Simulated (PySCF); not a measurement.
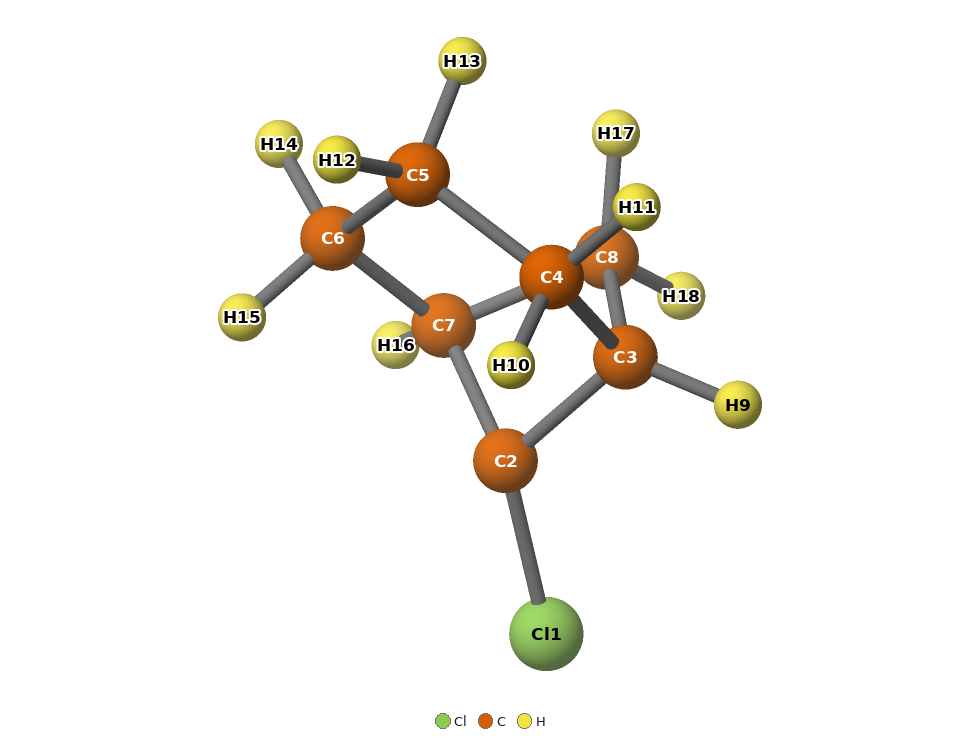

The species is neutral and a spin doublet. The computed structure is the end point of a GFN2-xTB optimisation. No frequency run is at hand to confirm it as a minimum. Method: UKS B3LYP, pcH-1 on C Cl H, non-relativistic (PySCF 2.14.0). Fermi-contact and spin-dipolar terms alone, no spin-orbit part.

Question: Which nucleus has the largest dipolar (anisotropic) hyperfine coupling?

Answer: 13C at C2: principal values −74.5, −72.1, 146.6 MHz.

List the isotropic and dipolar parts for the nuclei with the largest dipolar parts, one of each equivalent set.

```json
{"atom": "C2", "isotope": "13C", "a_iso (MHz)": "263.3", "dipolar part (MHz)": "−74.5, −72.1, 146.6"}
{"atom": "Cl1", "isotope": "35Cl", "a_iso (MHz)": "16.4", "dipolar part (MHz)": "−28.3, −19.9, 48.2"}
{"atom": "H10", "isotope": "1H", "a_iso (MHz)": "−2.5", "dipolar part (MHz)": "−5.3, −2.5, 7.8"}
{"atom": "C8", "isotope": "13C", "a_iso (MHz)": "57.8", "dipolar part (MHz)": "−4.3, −3.4, 7.6"}
{"atom": "C3", "isotope": "13C", "a_iso (MHz)": "−7.6", "dipolar part (MHz)": "−5.0, −2.6, 7.6"}
{"atom": "H9", "isotope": "1H", "a_iso (MHz)": "6.8", "dipolar part (MHz)": "−4.7, −2.8, 7.5"}
{"atom": "H18", "isotope": "1H", "a_iso (MHz)": "−4.0", "dipolar part (MHz)": "−4.2, −2.3, 6.6"}
{"atom": "C4", "isotope": "13C", "a_iso (MHz)": "29.9", "dipolar part (MHz)": "−3.0, −2.4, 5.5"}
```

Timing: the PySCF run behind this (18 atoms in its input) needed 2 min of wall time on one thread of Arm Neoverse V1, with a peak memory of 0.97 GiB. The host was shared with other jobs.
